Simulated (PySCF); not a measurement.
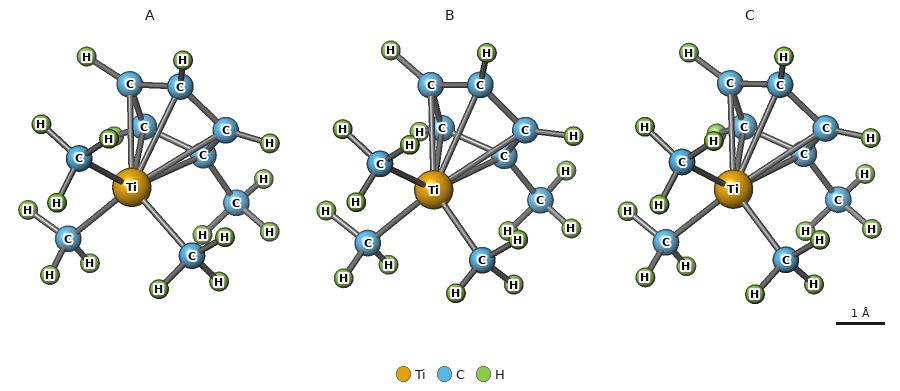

3 geometries from one relaxation of C9H16Ti, in shuffled order. A ball-and-stick model, seen from a free direction.

The start comes from GFN2-xTB. Its atoms were then displaced at random by about 0.03 Å.

Theory: PySCF, PBE0-D3(BJ)/def2-SVP geometry optimisation, gas phase. 

Order the frames from highest to lowest energy.

B, C, A. They are steps 0, 2, 12, at +45.5 kcal/mol, +3.72 kcal/mol relative to the last. The largest move after the best rigid fit is that of a C atom, 0.24 Å. Largest moves by element: C 0.24 Å, H 0.23 Å, Ti 0.12 Å. Among the contacts that change: C–H 0.964 → 1.088 Å, C–H 1.005 → 1.099 Å, C–H 1.193 → 1.102 Å, C–Ti 2.305 → 2.381 Å. Among the angles between lasting bonds that change: Ti–C–H 117.0° → 103.1°, Ti–C–H 116.3° → 103.9°, Ti–C–H 115.7° → 103.4°. Over 12 geometry steps the energy falls by 45.5 kcal/mol. The run took 11 min on 2 threads of AMD EPYC 7571, with other jobs on the host.
